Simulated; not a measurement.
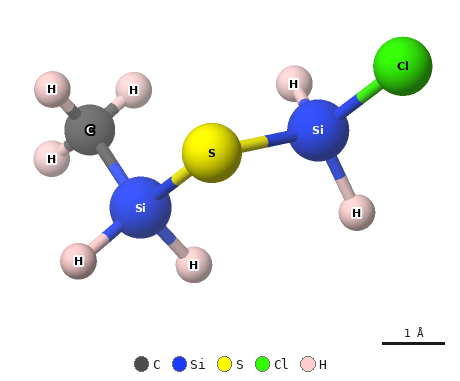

This is the input geometry for a relaxation of CH$_{7}$ClSSi$_{2}$ (coarse preliminary run). Style: ball-and-stick. Shown at a tilt.

The start comes from a force field.

Level of theory: RKS PBE-D4/def2-SVP.

Input
```yaml
crystal:
  periodic: [false, false, false]
  atoms:
    - {symbol: C, position_ang: [-1.925900, -0.318400, 0.115500]}
    - {symbol: Si, position_ang: [-0.353100, -1.110400, -0.478400]}
    - {symbol: S, position_ang: [1.242100, -0.890600, 0.933100]}
    - {symbol: Si, position_ang: [1.794800, 1.115100, 0.302900]}
    - {symbol: Cl, position_ang: [3.231900, 1.853000, 1.538800]}
    - {symbol: H, position_ang: [-2.185400, -0.751500, 1.110400]}
    - {symbol: H, position_ang: [-2.700900, -0.514900, -0.559300]}
    - {symbol: H, position_ang: [-1.808500, 0.755400, 0.277300]}
    - {symbol: H, position_ang: [-0.563200, -2.569100, -0.704300]}
    - {symbol: H, position_ang: [0.097300, -0.575000, -1.814700]}
    - {symbol: H, position_ang: [2.378000, 1.063500, -1.124400]}
    - {symbol: H, position_ang: [0.610800, 1.997700, 0.342400]}
basis:
  gaussian: {orbitals: def2-SVP}
hamiltonian: {xc: pbe, dispersion: d4}
relax: {f_tol: 0.03, max_steps: 200}
```

**Predict the outcome.**

Over 11 geometry steps the energy falls by 0.167 eV. The largest force component goes from 1.9 to 0.023 eV/Å. The forces were under the threshold at step 4 (counted from 0), but the run went on from there. The atom that moves furthest after the best rigid fit is H12 (0.43 Å). By element the largest moves are H 0.43 Å, Cl 0.30 Å, Si 0.15 Å, C 0.11 Å, S 0.07 Å. Near-neighbour distances that change, for instance: C1–H7 1.046 → 1.110 Å, Si4–Cl5 2.034 → 2.078 Å, Si4–H11 1.543 → 1.501 Å, Si2–S3 2.141 → 2.181 Å. Among the angles between lasting bonds that change: H9–Si2–H10 104.8° → 108.9°, H7–C1–H8 111.1° → 108.4°, H6–C1–H8 105.9° → 108.3°. The run took of the order of 80 core-seconds on a shared host.

Final geometry:

```xyz
12

C    -1.9653   -0.3513    0.2178
Si   -0.3884   -1.0796   -0.5050
S     1.2877   -0.8896    0.8781
Si    1.8851    1.0626    0.2011
Cl    3.0021    1.9611    1.7057
H    -2.2243   -0.8606    1.1675
H    -2.8102   -0.4758   -0.4908
H    -1.8394    0.7298    0.4262
H    -0.5294   -2.5519   -0.7653
H    -0.0246   -0.3868   -1.7947
H     2.7487    0.9840   -1.0238
H     0.6759    1.9129   -0.0775
```

The end point in the same view:

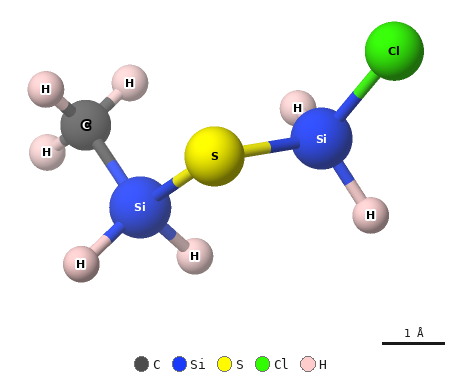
